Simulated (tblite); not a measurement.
**C6H12 (4-methyl-1-pentene) at GFN2-xTB**

Aim: the energy change on altering one bond length of C6H12 (4-methyl-1-pentene) at GFN2-xTB, from 2 runs. Input form: a Python script.

The results are computed with tblite 0.8.0.

7 further runs of the same task are left out: 7 set aside as unsound or not needed.

**1. The molecule**

C6H12: 18 atoms, total charge 0, spin state singlet. SMILES: `C=CCC(C)C`. The shape was relaxed beforehand at GFN2-xTB. This is one conformer, not always the lowest.

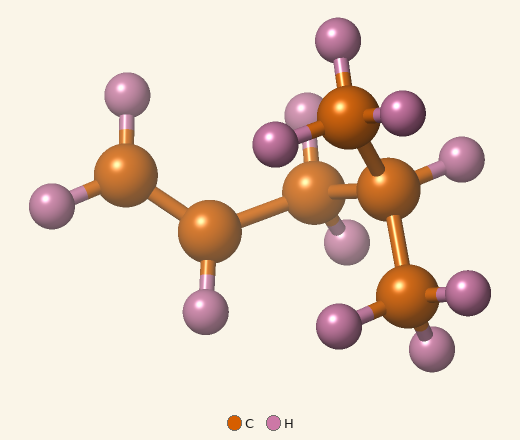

Viewed from a chosen angle; carbon orange, hydrogen pink.

**2. The harmonic vibrations at GFN2-xTB**

start.xyz reads:

```xyz
18

C     -0.626680     0.107018     2.444032
C      0.311917    -0.008911     1.523524
C      0.289191    -1.014990     0.417749
C      0.107679    -0.386593    -0.976697
C      1.261642     0.546983    -1.334534
C     -1.225287     0.351095    -1.065796
H     -1.491844    -0.536181     2.455229
H     -0.573791     0.844416     3.227431
H      1.170696     0.648898     1.542639
H      1.231086    -1.571333     0.426508
H     -0.524488    -1.722979     0.589755
H      0.097411    -1.209135    -1.702160
H      1.253277     1.430775    -0.701613
H      2.218035     0.042002    -1.215443
H      1.174178     0.872474    -2.369036
H     -1.255007     1.165970    -0.345814
H     -2.051948    -0.323149    -0.853336
H     -1.366067     0.763651    -2.062457
```

xtb_job.py reads:

```python
import json
import numpy as np
from tblite.interface import Calculator
from tblite.interface import symbols_to_numbers
from ase.data import atomic_masses

symbols = list(map(str, np.loadtxt("start.xyz", skiprows=2, usecols=0, dtype=str, ndmin=1)))
numbers = np.array(symbols_to_numbers(symbols))
positions = np.loadtxt("start.xyz", skiprows=2, usecols=(1, 2, 3), ndmin=2) / 0.5291772

xtb = Calculator("GFN2-xTB", numbers, positions, charge=0, uhf=0)
xtb.set("verbosity", 0)
xtb.set("accuracy", 0.01)
wfn = xtb.singlepoint()
h = 0.005  # bohr
n = positions.size
H, D = np.zeros((n, n)), np.zeros((n, 3))
for a in range(n):
    g, d = [], []
    for sign in (1, -1):
        x = positions.ravel().copy()
        x[a] += sign * h
        xtb.update(x.reshape(-1, 3))
        y = xtb.singlepoint()
        g.append(y.get('gradient').ravel())
        d.append(y.get('dipole'))
    H[a], D[a] = (g[0] - g[1]) / (2 * h), (d[0] - d[1]) / (2 * h)
mass = np.repeat(atomic_masses[numbers], 3)
H = (H + H.T) / 2 / np.sqrt(np.outer(mass, mass))
# project out translations and rotations
com = positions - atomic_masses[numbers] @ positions / atomic_masses[numbers].sum()
T = [np.tile(v, len(numbers)) for v in np.eye(3)] + [np.cross(com, v).ravel() for v in np.eye(3)]
U, sv, _ = np.linalg.svd((np.array(T) * np.sqrt(mass)).T)
Q = U[:, (sv > 1e-3 * sv.max()).sum():]
w, V = np.linalg.eigh(Q.T @ H @ Q)
freq = np.sign(w) * np.sqrt(np.abs(w)) * 5140.487
inten = (((Q @ V).T / np.sqrt(mass)) @ D) ** 2
inten = inten.sum(axis=1) * 974.88
print(f"E = {wfn.get('energy'):.8f} Eh, max gradient {np.abs(wfn.get('gradient')).max():.2e} Eh/bohr")
print("mode   frequency/cm^-1   IR/(km/mol)")
for i, (v, s) in enumerate(zip(freq, inten), 1):
    print(f"{i:4d} {v:14.2f} {s:14.3f}")
zpe = freq[freq > 0].sum() / 2 / 219474.63
print(f"imaginary modes: {(freq < -10).sum()}, zero-point energy {zpe:.6f} Eh = {zpe * 2625.4996:.4f} kJ/mol")
out = {k: np.asarray(wfn.get(k)).tolist() for k in ("energy", "gradient", "charges", "dipole", "orbital-energies", "orbital-occupations")}
out.update(symbols=symbols, positions=(positions * 0.529177210903).tolist(), frequencies=freq.tolist(), intensities=inten.tolist(), zpe=zpe)
json.dump(out, open("results.json", "w"))
```

Command:

```
$ python xtb_job.py
```

Standard output:

```text
E = -18.93645148 Eh, max gradient 2.44e-05 Eh/bohr
mode   frequency/cm^-1   IR/(km/mol)
   1          51.16          0.049
   2          88.66          0.037
   3         207.11          0.067
   4         231.81          0.216
   5         254.21          0.154
   6         336.69          0.042
   7         366.64          0.465
   8         430.81          0.715
   9         489.74          3.915
  10         667.83          1.414
  11         844.21          0.906
  12         889.43          8.386
  13         905.07          6.723
  14         944.05          1.953
  15         951.42          0.580
  16         991.11          0.541
  17        1004.42          1.429
  18        1028.47         15.097
  19        1054.06          0.695
  20        1118.81          5.982
  21        1174.29          6.114
  22        1200.57          6.608
  23        1232.92          3.766
  24        1277.27          1.798
  25        1307.00          9.394
  26        1336.89          5.708
  27        1346.76          3.805
  28        1408.40          5.077
  29        1417.28          2.626
  30        1422.80          1.938
  31        1478.38          1.178
  32        1497.40          0.157
  33        1499.73          0.966
  34        1509.54          3.107
  35        1511.42          2.367
  36        1718.60         11.386
  37        2914.82         57.761
  38        2950.09         48.585
  39        2978.40         38.529
  40        3025.47         21.867
  41        3030.06         20.265
  42        3031.24         60.425
  43        3033.26         61.975
  44        3038.50         26.350
  45        3043.15         35.109
  46        3059.67         50.181
  47        3094.42         29.122
  48        3118.81         65.266
imaginary modes: 0, zero-point energy 0.162918 Eh = 427.7417 kJ/mol
```

It took 2.2 s on 1 thread of Intel Xeon at 2.50GHz (Skylake/Cascade Lake), shared host.

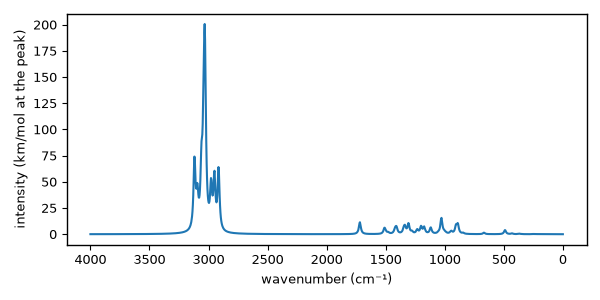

Harmonic infrared spectrum, unscaled, lines broadened by 10 cm⁻¹.

**3. The distorted shape: energy and gradient at GFN2-xTB**

run.py reads:

```python
import json
import numpy as np
from tblite.interface import Calculator
from tblite.interface import symbols_to_numbers

geometry = """
C     -0.605389    -0.013593     2.676676
C      0.313071    -0.084273     1.731556
C      0.312831    -1.095083     0.629896
C      0.107850    -0.383720    -0.978180
C      1.271890     0.532290    -1.349460
C     -1.217250     0.368180    -1.068560
H     -1.435869    -0.700203     2.711966
H     -0.568919     0.727637     3.457216
H      1.138181     0.614847     1.726286
H      1.262221    -1.638533     0.649586
H     -0.491759    -1.813993     0.800506
H      0.085660    -1.211770    -1.697380
H      1.278490     1.421600    -0.724510
H      2.222560     0.016390    -1.230940
H      1.182850     0.849610    -2.386360
H     -1.232570     1.192830    -0.359470
H     -2.050100    -0.293470    -0.840780
H     -1.359820     0.768840    -2.069780
"""
lines = [l.split() for l in geometry.strip().splitlines()]
symbols = [l[0] for l in lines]
numbers = np.array(symbols_to_numbers(symbols))
positions = np.array([l[1:4] for l in lines], float) / 0.52917721

xtb = Calculator("GFN2-xTB", numbers, positions, charge=0, uhf=0)
xtb.set("verbosity", 0)
xtb.set("accuracy", 0.1)
xtb.add("spin-polarization", 1.0)
res = xtb.singlepoint()

print(f"Total energy: {res.get('energy') * 2625.4996:.8f} kJ/mol")
eps = np.atleast_2d(res.get("orbital-energies")) * 27.211386
occ = np.atleast_2d(res.get("orbital-occupations"))
filled = occ.sum(axis=0) if eps.shape[0] == 1 else occ[0]
homo = np.nonzero(filled > 0.5)[0].max()
print(f"HOMO {eps[0, homo]:.4f} eV")
if homo + 1 < eps.shape[1]:
    print(f"LUMO {eps[0, homo + 1]:.4f} eV, gap {eps[0, homo + 1] - eps[0, homo]:.4f} eV")
mu = res.get("dipole") * 2.541746
print(f"Dipole moment: {np.linalg.norm(mu):.4f} D, components " + " ".join(f"{c:.4f}" for c in mu))
q = res.get("charges")
g = res.get("gradient")
print("atom     charge      dE/dx        dE/dy        dE/dz   (Eh/bohr)")
for i, s in enumerate(symbols):
    print(f"{s:<2}{i + 1:<3} {q[i]:9.4f} {g[i, 0]:12.7f} {g[i, 1]:12.7f} {g[i, 2]:12.7f}")
print(f"gradient norm {np.linalg.norm(g):.6f} Eh/bohr")
out = {k: np.asarray(res.get(k)).tolist() for k in ("energy", "gradient", "charges", "dipole", "orbital-energies", "orbital-occupations")}
out.update(symbols=symbols, positions=(positions * 0.529177210903).tolist())
json.dump(out, open("results.json", "w"))
```

Command:

```
$ python run.py
```

Standard output:

```text
Total energy: -49665.53202390 kJ/mol
HOMO -10.6026 eV
LUMO -5.4800 eV, gap 5.1226 eV
Dipole moment: 0.4736 D, components 0.1301 -0.0132 -0.4551
atom     charge      dE/dx        dE/dy        dE/dz   (Eh/bohr)
C 1     -0.0941    0.0014154   -0.0000208   -0.0000244
C 2     -0.0225   -0.0003071    0.0011911    0.0107902
C 3     -0.0697    0.0064732   -0.0238847    0.0450043
C 4     -0.0118   -0.0057787    0.0190621   -0.0463115
C 5     -0.1024    0.0009337    0.0043357   -0.0074653
C 6     -0.1032   -0.0030620    0.0042791   -0.0072882
H 7      0.0328    0.0002503   -0.0001422    0.0001465
H 8      0.0303   -0.0003994    0.0003439   -0.0003206
H 9      0.0295   -0.0004696   -0.0005205    0.0003475
H 10     0.0353    0.0016835   -0.0039001    0.0068230
H 11     0.0343    0.0001475   -0.0034972    0.0065048
H 12     0.0272   -0.0008982    0.0023027   -0.0077681
H 13     0.0374   -0.0001262   -0.0001848   -0.0006620
H 14     0.0341   -0.0000335   -0.0001773    0.0000649
H 15     0.0349    0.0009959    0.0007428    0.0000602
H 16     0.0373    0.0002419   -0.0002958   -0.0001563
H 17     0.0344    0.0000424   -0.0001464    0.0000464
H 18     0.0362   -0.0011091    0.0005124    0.0002086
gradient norm 0.075140 Eh/bohr
```

Wall time 0.33 s (1 thread of Intel Xeon at 2.50GHz (Skylake/Cascade Lake), shared host).

**4. Summary of results**

Level: GFN2-xTB.

```
                                                         quantity         value
                                        first shape: total energy  -18.93645 Eh
                                       first shape: dipole moment        0.38 D
                                         first shape: HOMO energy     -10.73 eV
                                         first shape: LUMO energy      -5.36 eV
                                       first shape: HOMO–LUMO gap       5.37 eV
                            first shape: largest force on an atom    0.001 eV/Å
                          first shape: lowest harmonic wavenumber       51 cm⁻¹
                         first shape: highest harmonic wavenumber     3119 cm⁻¹
                                   first shape: zero-point energy  427.7 kJ/mol
                                    distorted shape: total energy  -18.91660 Eh
                                   distorted shape: dipole moment        0.47 D
                                     distorted shape: HOMO energy     -10.60 eV
                                     distorted shape: LUMO energy      -5.48 eV
                                   distorted shape: HOMO–LUMO gap       5.12 eV
                        distorted shape: largest force on an atom    2.641 eV/Å
energy change with the C3–C4 bond stretched from 1.540 to 1.770 Å      0.540 eV
```

In words: With the C3–C4 bond stretched from 1.540 to 1.770 Å the energy rises by 0.54 eV (12.5 kcal/mol). All 48 modes (first shape) are real, so the shape is a minimum at this level. Mulliken charges (first shape) run from -0.11 on C6 to +0.04 on H13.
